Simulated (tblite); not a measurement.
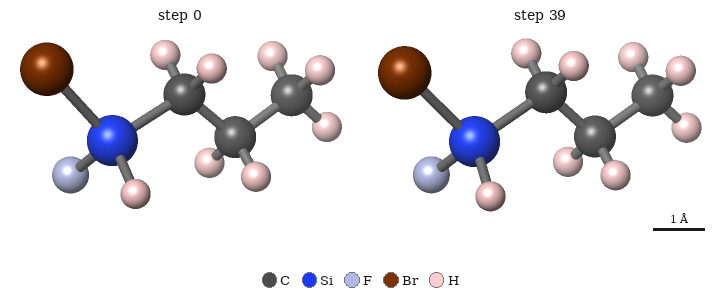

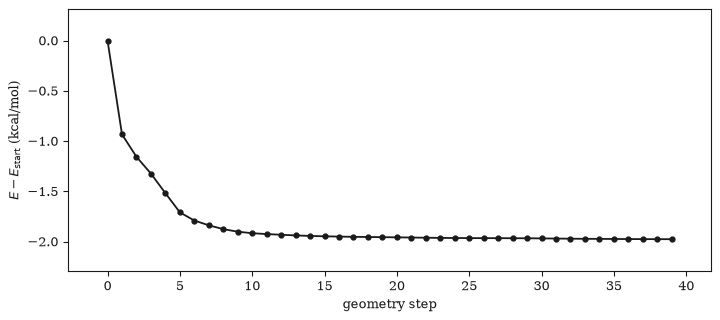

First and last geometry of a relaxation of C$_{3}$H$_{8}$BrFSi, with the history of the run. Style: ball-and-stick. Shown at a tilt.

These are results of GFN2-xTB geometry optimisation, gas phase (tblite), not measurements. 

Read the history and describe the run.

Answer. It converged. Over 39 geometry steps the energy falls by 1.98 kcal/mol. An H atom moves most after the best rigid fit: 0.11 Å. Largest moves by element: H 0.11 Å, Br 0.09 Å, C 0.06 Å, Si 0.05 Å, F 0.04 Å. Some distances before and after: H–Si 1.486 → 1.446 Å, C–Si 1.858 → 1.885 Å, C–C 1.508 → 1.523 Å, F–Si 1.621 → 1.605 Å. Bond angles that change, for instance: C–Si–H 111.4° → 118.2°, F–Si–Br 109.2° → 105.2°, F–Si–H 109.1° → 105.4°. The run took 0.43 s on 1 thread of Arm Neoverse N1, with other jobs on the host.

| step | E − E(0), kcal/mol |
| --- | --- |
| 0 | 0.00 |
| 1 | -0.93 |
| 2 | -1.16 |
| 3 | -1.32 |
| 4 | -1.52 |
| 5 | -1.71 |
| 6 | -1.79 |
| 7 | -1.84 |
| 8 | -1.88 |
| 9 | -1.90 |
| 10 | -1.92 |
| 12 | -1.93 |
| 13 | -1.94 |
| 15 | -1.95 |
| 16 | -1.95 |
| 18 | -1.96 |
| 19 | -1.96 |
| 21 | -1.96 |
| 22 | -1.96 |
| 24 | -1.96 |
| 25 | -1.97 |
| 27 | -1.97 |
| 28 | -1.97 |
| 30 | -1.97 |
| 31 | -1.97 |
| 33 | -1.97 |
| 34 | -1.97 |
| 36 | -1.98 |
| 37 | -1.98 |
| 39 | -1.98 |
